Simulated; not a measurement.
A series of calculations on C$_{2}$H$_{10}$ClNSi$_{2}$

### Relaxation

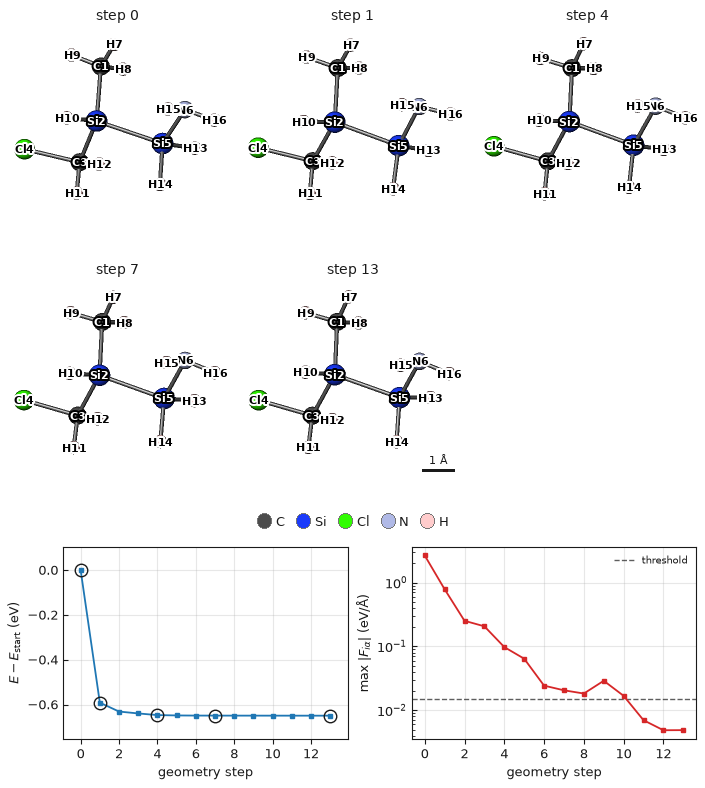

Frames of a relaxation of C₂H₁₀ClNSi₂, marked on the history of the run. The picture is a ball-and-stick view, seen from a free direction.

The run was meant to prepare an end point of a later path (inversion) calculation, from a guessed geometry; whether the relaxed structure still is that end point isn't judged here.

Level of theory: RKS r2SCAN-D4/STO-3G.

Input
```yaml
crystal:
  periodic: [false, false, false]
  atoms:
    - { symbol: C, position_ang: [0.5106, -1.8298, 0.7449] }
    - { symbol: Si, position_ang: [0.759, -0.0777, 0.0874] }
    - { symbol: C, position_ang: [1.474, -0.0613, -1.6127] }
    - { symbol: Cl, position_ang: [3.188, -0.8133, -1.547] }
    - { symbol: Si, position_ang: [-1.2744, 1.0056, -0.1154] }
    - { symbol: "N", position_ang: [-2.1318, 1.1162, 1.3665] }
    - { symbol: H, position_ang: [-0.007, -1.7586, 1.7124] }
    - { symbol: H, position_ang: [-0.1292, -2.347, 0.0441] }
    - { symbol: H, position_ang: [1.4076, -2.3119, 0.8991] }
    - { symbol: H, position_ang: [1.6154, 0.6829, 1.0767] }
    - { symbol: H, position_ang: [1.6327, 0.9526, -1.9614] }
    - { symbol: H, position_ang: [0.9246, -0.615, -2.3037] }
    - { symbol: H, position_ang: [-2.2022, 0.3469, -1.082] }
    - { symbol: H, position_ang: [-1.1088, 2.4241, -0.5157] }
    - { symbol: H, position_ang: [-1.6487, 1.6968, 2.0258] }
    - { symbol: H, position_ang: [-3.0326, 1.5667, 1.2252] }
basis:
  gaussian: { orbitals: STO-3G }
hamiltonian:
  xc: r2scan
  dispersion: d4
relax:
  f_tol: 0.015
  max_steps: 40
output:
  orbitals: {}
```

Command:
```bash
dft run input.yaml --threads 1 --pin off --max-ram 2048MiB --backend cpu --events-out ev --progress --plain --runs-dir out
```

What happens along the run?

Answer. H14 moves most after the best rigid fit: 0.30 Å. By element the largest moves are H 0.30 Å, Si 0.12 Å, N 0.12 Å, Cl 0.11 Å, C 0.10 Å. Near-neighbour distances that change, for instance: Si5–N6 1.716 → 1.799 Å, C1–H9 1.030 → 1.096 Å, Si2–H10 1.513 → 1.449 Å, C3–H12 1.042 → 1.102 Å. Among the angles between lasting bonds that change: N6–Si5–H14 103.1° → 113.9°, C3–Si2–H10 112.3° → 106.7°, H8–C1–H9 112.9° → 107.9°. Over 13 geometry steps the energy falls by 0.650 eV. The largest force component goes from 2.7 to 0.0049 eV/Å. From step 0 to 1: H16 moves most (0.19 Å), energy −0.592 eV. From step 1 to 4: H16 moves most (0.13 Å), energy −0.056 eV. From step 4 to 7: H atoms move most (0.09 Å), energy −0.002 eV. From step 7 to 13: H13 moves most (0.10 Å), energy 0.000 eV.

```
step  E − E(0), eV  largest force component, eV/Å
   0        0.0000                         2.6567
   1       -0.5917                         0.7867
   2       -0.6314                         0.2521
   3       -0.6398                         0.2065
   4       -0.6472                         0.0978
   5       -0.6488                         0.0642
   6       -0.6494                         0.0243
   7       -0.6495                         0.0206
   8       -0.6496                         0.0183
   9       -0.6496                         0.0290
  10       -0.6497                         0.0168
  11       -0.6498                         0.0070
  12       -0.6498                         0.0049
  13       -0.6498                         0.0049
```

Limits of the set-up: STO-3G is a minimal basis, so the numbers are rough.

### Relaxation

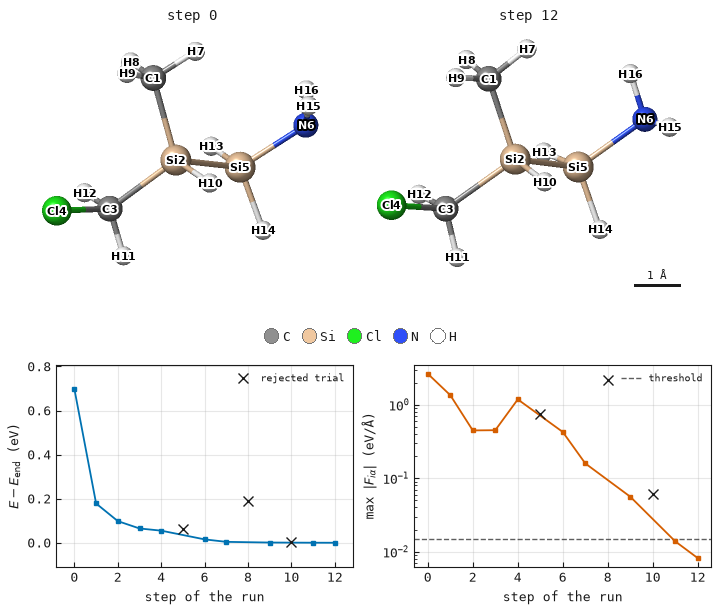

First and last geometry of a relaxation of C₂H₁₀ClNSi₂, with the history of the run. Style: ball-and-stick. Shown at a tilt.

The run was meant to prepare an end point of a later path (inversion) calculation, from a guessed geometry; whether the relaxed structure still is that end point isn't judged here.

Method: RKS r2SCAN-D4/STO-3G.

The input:
```yaml
crystal:
  periodic: [false, false, false]
  atoms:
    - { symbol: C, position_ang: [0.5106, -1.8298, 0.7449] }
    - { symbol: Si, position_ang: [0.759, -0.0777, 0.0874] }
    - { symbol: C, position_ang: [1.474, -0.0613, -1.6127] }
    - { symbol: Cl, position_ang: [3.188, -0.8133, -1.547] }
    - { symbol: Si, position_ang: [-1.2744, 1.0056, -0.1154] }
    - { symbol: "N", position_ang: [-2.1318, 1.1162, 1.3665] }
    - { symbol: H, position_ang: [-0.007, -1.7586, 1.7124] }
    - { symbol: H, position_ang: [-0.1292, -2.347, 0.0441] }
    - { symbol: H, position_ang: [1.4076, -2.3119, 0.8991] }
    - { symbol: H, position_ang: [1.6154, 0.6829, 1.0767] }
    - { symbol: H, position_ang: [1.6327, 0.9526, -1.9614] }
    - { symbol: H, position_ang: [0.9246, -0.615, -2.3037] }
    - { symbol: H, position_ang: [-2.2022, 0.3469, -1.082] }
    - { symbol: H, position_ang: [-1.1088, 2.4241, -0.5157] }
    - { symbol: H, position_ang: [-1.59417, 0.74751, 2.1282] }
    - { symbol: H, position_ang: [-2.97403, 0.54696, 1.3352] }
basis:
  gaussian: { orbitals: STO-3G }
hamiltonian:
  xc: r2scan
  dispersion: d4
relax:
  f_tol: 0.015
  max_steps: 40
```

Run as
```bash
dft run input.yaml --threads 1 --pin off --max-ram 2048MiB --backend cpu --events-out ev --progress --plain --runs-dir out
```

What do the curves and the structures tell?

Answer. It converged. Over 9 accepted moves (12 points after the start) the energy falls by 0.697 eV. Largest force component: 2.6 eV/Å at the start, 0.0082 eV/Å at the end. The line search rejected the trial steps at points 5, 8, 10 of the run, counted from 0. The largest move after the best rigid fit is that of H15, 0.77 Å. Largest moves by element: H 0.77 Å, N 0.29 Å, Cl 0.13 Å, Si 0.10 Å, C 0.07 Å. Near-neighbour distances that change, for instance: Si5–N6 1.716 → 1.794 Å, C1–H9 1.030 → 1.096 Å, Si2–H10 1.513 → 1.449 Å, C3–H12 1.042 → 1.103 Å. Bond angles that change, for instance: C3–Si2–H10 112.3° → 106.8°, H8–C1–H9 112.9° → 107.7°, Si2–Si5–H13 113.4° → 108.9°. Among other motions, groups turn about Si5–N6 by about 55°.

```
step  E − E(0), eV  largest force component, eV/Å      note
   0        0.0000                         2.6424          
   1       -0.5190                         1.3507          
   2       -0.5990                         0.4477          
   3       -0.6324                         0.4507          
   4       -0.6423                         1.1840          
   5       -0.6362                         0.7402  rejected
   6       -0.6819                         0.4263          
   7       -0.6931                         0.1592          
   8       -0.5092                         2.1525  rejected
   9       -0.6962                         0.0561          
  10       -0.6960                         0.0618  rejected
  11       -0.6970                         0.0138          
  12       -0.6972                         0.0082
```

Limits of the set-up: STO-3G is a minimal basis, so the numbers are rough.

### Path

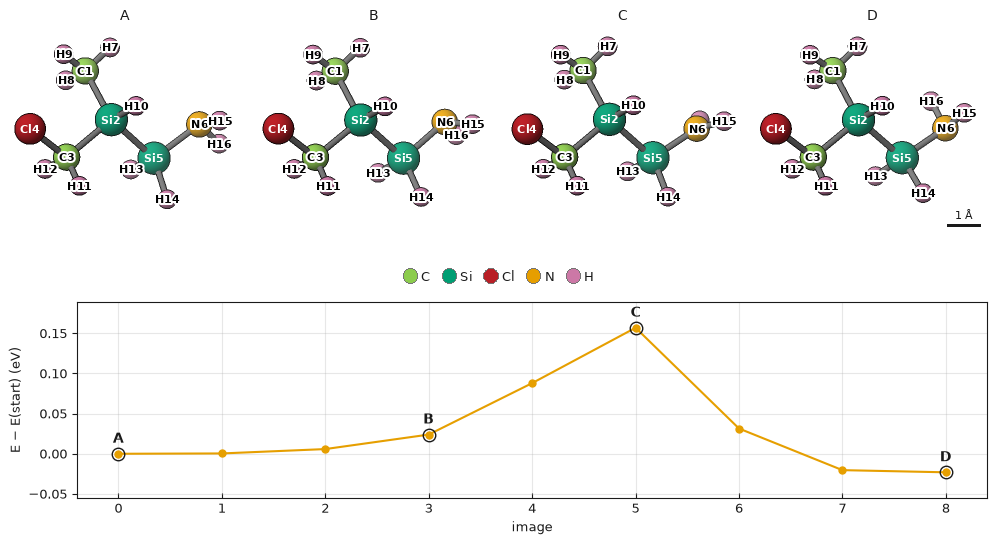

A search for the minimum-energy path of C2H10ClNSi2 by the nudged elastic band. Images are numbered from 0 (start) to 8 (end). Frames A to D are images 0, 3, 5, 8. A ball-and-stick model, seen at a tilt.

Level of theory: RKS r2SCAN-D4/STO-3G. Set-up: 7 movable images; climbing image; force threshold 0.05 eV/Å; iteration limit 27; starting path through a guess of the saddle point.

Describe the mechanism and the energy profile.

Answer. Forward barrier 0.157 eV, backward barrier 0.180 eV, with image 5 at the top; the reaction energy is −0.023 eV. The motion is an umbrella inversion at N6. No bond forms or breaks between the ends. Bond angles that change up to the highest image, for instance: Si5–N6–H15 107.2° → 124.0°, Si5–N6–H16 106.8° → 122.9°. The band converged in 11 iterations. The largest component of the band force went from 20 to 0.047 eV/Å. The climbing image converged on the top of the path. Its vibrational analysis gives one imaginary mode (422i cm⁻¹), as a transition state must have.

Limits of the set-up: STO-3G is a minimal basis, so the numbers are rough.

Cost: 8 min on 1 thread of Intel(R) Xeon(R) Processor @ 2.70GHz (shared host), peak memory 0.16 GiB.
